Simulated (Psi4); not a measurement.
**CH4F2NSi (SMILES [CH2][Si](N)(F)F): UOMP2/def2-SVP (density fitting for correlation)**

Aim: the vertical doublet–quartet gap of CH4F2NSi at UOMP2/def2-SVP (density fitting for correlation), from 2 runs. 

The calculation is run with Psi4 1.11.

2 further runs of the same task are left out: 2 set aside as unsound or not needed.

## Step 1: The molecule

CH4F2NSi: 9 atoms, total charge 0, spin state doublet. As SMILES, `[CH2][Si](N)(F)F`. The shape is that of a PBE0-D4/def2-TZVP optimisation. This is one conformer, not always the lowest.

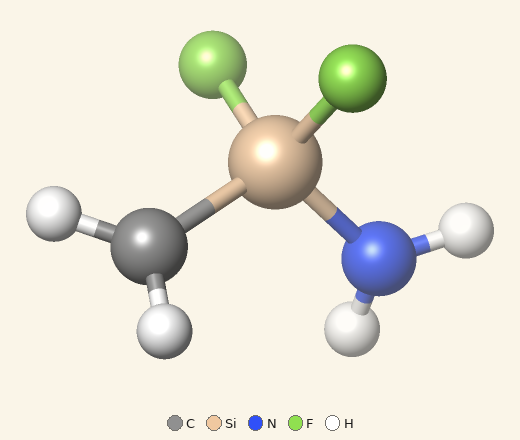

The structure, seen from a chosen angle (carbon grey, silicon light orange, nitrogen blue, fluorine green, hydrogen white).

## Step 2: The energy at UOMP2/def2-SVP (density fitting for correlation)

The input, input.json:

```json
{
  "schema_name": "qcschema_input",
  "schema_version": 1,
  "molecule": {
    "schema_name": "qcschema_molecule",
    "schema_version": 2,
    "symbols": ["C", "Si", "N", "F", "F", "H", "H", "H", "H"],
    "geometry": [-1.44205001, 2.19378306, -1.26101424, 0.96961847, -0.11829686, -0.42008612, 0.0772898, -1.9409377, 2.0403373, 1.63933741, -1.63536899, -2.93398878, 3.57366107, 1.14328431, 0.39495276, -2.53412273, 3.201574, 0.15061117, -1.84361681, 2.70249733, -3.2057314, -1.63196748, -2.76977158, 2.1030762, 1.35965795, -2.86425789, 3.09952879],
    "molecular_charge": 0,
    "molecular_multiplicity": 2,
    "fix_symmetry": "c1"
  },
  "driver": "energy",
  "model": {
    "method": "omp2",
    "basis": "def2-SVP"
  },
  "keywords": {
    "reference": "uhf",
    "puream": true,
    "e_convergence": 1e-09,
    "d_convergence": 1e-08,
    "scf_type": "pk",
    "num_frozen_docc": 9,
    "maxiter": 100
  }
}
```

Launch:

```console
$ psi4 --qcschema input.json -n 1 --memory 1600MB
```

stdout:

```text
[...]
  Running in c1 symmetry.
[...]
  Nuclear repulsion =  250.669711533511219
[...]
  Multiplicity = 2
[...]
  Nalpha       = 25
  Nbeta        = 24
[...]
    Number of basis functions: 94
[...]
   @UHF iter   1:  -582.13667416520627   -1.03002e+00   5.74652e-03 ADIIS/DIIS
[...]
   @UHF iter  14:  -582.26888295594233   -8.52651e-12   7.45221e-09 DIIS
[...]
   @S^2 Observed:                7.588331064E-01
[...]
    Orbital Energies [Eh]
    ---------------------
    Alpha Occupied:
       1A    -68.840913     2A    -26.273351     3A    -26.271119
       4A    -15.551999     5A    -11.251794     6A     -6.198986
       7A     -4.312654     8A     -4.311473     9A     -4.309485
      10A     -1.569361    11A     -1.546723    12A     -1.142483
      13A     -0.955819    14A     -0.774660    15A     -0.709040
      16A     -0.691356    17A     -0.688611    18A     -0.668726
      19A     -0.646576    20A     -0.629751    21A     -0.617749
      22A     -0.590009    23A     -0.529483    24A     -0.438524
      25A     -0.415490
    Alpha Virtual:
[...]
  @UHF Final Energy:  -582.26888295594233
   => Energetics <=
    Nuclear Repulsion Energy =            250.6697115335112187
    One-Electron Energy =               -1306.5795074743152782
    Two-Electron Energy =                 473.6409129848617567
    Total Energy =                       -582.2688829559423311
  UHF NO Occupations:
  HONO-2 :   23  A 1.9991982
  HONO-1 :   24  A 1.9969653
[...]
 Multipole Moments:
 ------------------------------------------------------------------------------------
     Multipole            Electronic (a.u.)      Nuclear  (a.u.)        Total (a.u.)
 ------------------------------------------------------------------------------------
 L = 1.  Multiply by 2.5417464519 to convert [e a0] to [Debye]
 Dipole X            :          5.0358329           -5.9899898           -0.9541569
 Dipole Y            :         -0.7594959            0.5185778           -0.2409181
 Dipole Z            :         -2.2761213            2.7853026            0.5091813
 Magnitude           :                                                    1.1080264
[...]
	Warning: cc_lambda option is changed to TRUE
	For this residual convergence, default PCG convergence is:     1.00e-07
[...]
	DF-SCS-MP2 Total Energy (a.u.)     :  -582.98868354346473
	DF-SOS-MP2 Total Energy (a.u.)     :  -582.97916829791143
[...]
	DF-SCS-OMP2 Total Energy (a.u.)    :  -582.99450101342995
	DF-SOS-OMP2 Total Energy (a.u.)    :  -582.92875559175945
	DF-SCS(N)-OMP2 Total Energy (a.u.) :  -582.60797585405760
[...]
	DF-OMP2 Total Energy (a.u.)        :  -583.01467259607193
[...]
```

The result, in JSON:

```text
{
 "driver": "energy",
 "model": {
  "method": "omp2",
  "basis": "def2-SVP"
 },
 "success": true,
 "return_result": -583.0146725960719,
 "properties": {
  "calcinfo_nbasis": 94,
  "calcinfo_nmo": 94,
  "calcinfo_nalpha": 25,
  "calcinfo_nbeta": 24,
  "calcinfo_natom": 9,
  "nuclear_repulsion_energy": 250.66971153351122,
  "return_energy": -583.0146725960719,
  "scf_one_electron_energy": -1306.5795074743153,
  "scf_two_electron_energy": 473.64091298486176,
  "scf_dipole_moment": [-0.9541568564510623, -0.24091814668513922, 0.5091813338534767],
  "scf_total_energy": -582.2688829559423,
  "scf_iterations": 14,
  "mp2_same_spin_correlation_energy": -0.19245773865301946,
  "mp2_opposite_spin_correlation_energy": -0.5463733399762138,
  "mp2_singles_energy": 0.0,
  "mp2_doubles_energy": -0.7388310786292333,
  "mp2_correlation_energy": -0.7388310786292323,
  "mp2_total_energy": -583.0077140345716
 }
}
```

Wall time 98 s (1 thread of Intel Xeon Platinum 8259CL at 2.50GHz (Skylake/Cascade Lake), shared host); peak memory 0.34 GiB.

## Step 3: The quartet

The input, run.py:

```python
import psi4

psi4.set_memory('1600 MB')
psi4.set_num_threads(1)
psi4.set_output_file('ch4f2nsi.out', False)

molecule = psi4.geometry("""
0 4
C     -0.763100     1.160900    -0.667300
Si     0.513100    -0.062600    -0.222300
N      0.040900    -1.027100     1.079700
F      0.867500    -0.865400    -1.552600
F      1.891100     0.605000     0.209000
H     -1.341000     1.694200     0.079700
H     -0.975600     1.430100    -1.696400
H     -0.863600    -1.465700     1.112900
H      0.719500    -1.515700     1.640200
units angstrom
symmetry c1
no_reorient
no_com
""")

options = {'reference': 'uhf', 'puream': True, 'e_convergence': 1e-09, 'd_convergence': 1e-08, 'scf_type': 'pk', 'num_frozen_docc': 9, 'maxiter': 100}
psi4.set_options(options)

result = psi4.energy("omp2/def2-SVP")
print('E =', round(result, 9))
```

Launch:

```console
$ python run.py
```

ch4f2nsi.out:

```text
[...]
  Running in c1 symmetry.
[...]
  Nuclear repulsion =  250.669711442249707
[...]
  Multiplicity = 4
[...]
  Nalpha       = 26
  Nbeta        = 23
[...]
    Number of basis functions: 94
[...]
   @UHF iter   1:  -581.87740060993906   -7.70746e-01   4.92960e-03 ADIIS/DIIS
[...]
   @UHF iter  19:  -582.01568174920089   -6.36646e-12   6.15475e-09 DIIS
[...]
   @S^2 Observed:                3.765578880E+00
[...]
    Orbital Energies [Eh]
    ---------------------
    Alpha Occupied:
       1A    -68.896771     2A    -26.312331     3A    -26.307572
       4A    -15.708410     5A    -11.276932     6A     -6.256777
       7A     -4.369912     8A     -4.369448     9A     -4.366669
      10A     -1.607092    11A     -1.584111    12A     -1.326032
      13A     -0.985535    14A     -0.836009    15A     -0.797370
      16A     -0.763862    17A     -0.742143    18A     -0.715489
      19A     -0.696998    20A     -0.682638    21A     -0.669619
      22A     -0.653797    23A     -0.615413    24A     -0.569501
      25A     -0.441013    26A     -0.110604
    Alpha Virtual:
[...]
  @UHF Final Energy:  -582.01568174920089
   => Energetics <=
    Nuclear Repulsion Energy =            250.6697114422497066
    One-Electron Energy =               -1303.7462489393417400
    Two-Electron Energy =                 471.0608557478910257
    Total Energy =                       -582.0156817492008940
  UHF NO Occupations:
  HONO-2 :   24  A 1.0000000
  HONO-1 :   25  A 1.0000000
[...]
 Multipole Moments:
 ------------------------------------------------------------------------------------
     Multipole            Electronic (a.u.)      Nuclear  (a.u.)        Total (a.u.)
 ------------------------------------------------------------------------------------
 L = 1.  Multiply by 2.5417464519 to convert [e a0] to [Debye]
 Dipole X            :        -48.2263282           47.7303245           -0.4960037
 Dipole Y            :          7.0227583           -6.2387418            0.7840165
 Dipole Z            :         19.7988830          -19.8687695           -0.0698864
 Magnitude           :                                                    0.9303685
[...]
	Warning: cc_lambda option is changed to TRUE
	For this residual convergence, default PCG convergence is:     1.00e-07
[...]
	DF-SCS-MP2 Total Energy (a.u.)     :  -582.70735800075317
	DF-SOS-MP2 Total Energy (a.u.)     :  -582.69684192915020
[...]
	DF-SCS-OMP2 Total Energy (a.u.)    :  -582.71453358050837
	DF-SOS-OMP2 Total Energy (a.u.)    :  -582.64940293289317
	DF-SCS(N)-OMP2 Total Energy (a.u.) :  -582.34887727931095
[...]
	DF-OMP2 Total Energy (a.u.)        :  -582.73739229690034
[...]
```

Standard output:

```text
E = -582.737392297
```

It took 95 s on 1 thread of Intel Xeon Platinum 8259CL at 2.50GHz (Skylake/Cascade Lake), shared host; peak memory 0.34 GiB.

## Step 4: Summary of results

Level: UOMP2/def2-SVP (density fitting for correlation), 9 core orbitals frozen.

| quantity | value |
| --- | --- |
| doublet: total energy | -583.01467 Eh |
| doublet: HOMO energy (Hartree–Fock orbitals) (highest over α and β) | -11.31 eV |
| doublet: LUMO energy (Hartree–Fock orbitals) (lowest over α and β) | 2.09 eV |
| doublet: correlation energy (9 core orbitals frozen) | -745.8 mEh |
| doublet: ⟨S²⟩ of the reference determinant | 0.759 |
| quartet: total energy | -582.73739 Eh |
| quartet: HOMO energy (Hartree–Fock orbitals) (highest over α and β) | -3.01 eV |
| quartet: LUMO energy (Hartree–Fock orbitals) (lowest over α and β) | -0.68 eV |
| quartet: correlation energy (9 core orbitals frozen) | -721.7 mEh |
| quartet: ⟨S²⟩ of the reference determinant | 3.766 |
| vertical energy of the quartet above the doublet | 7.545 eV |

**Reading.** At this shape the quartet lies 7.55 eV (728 kJ/mol) above the doublet.
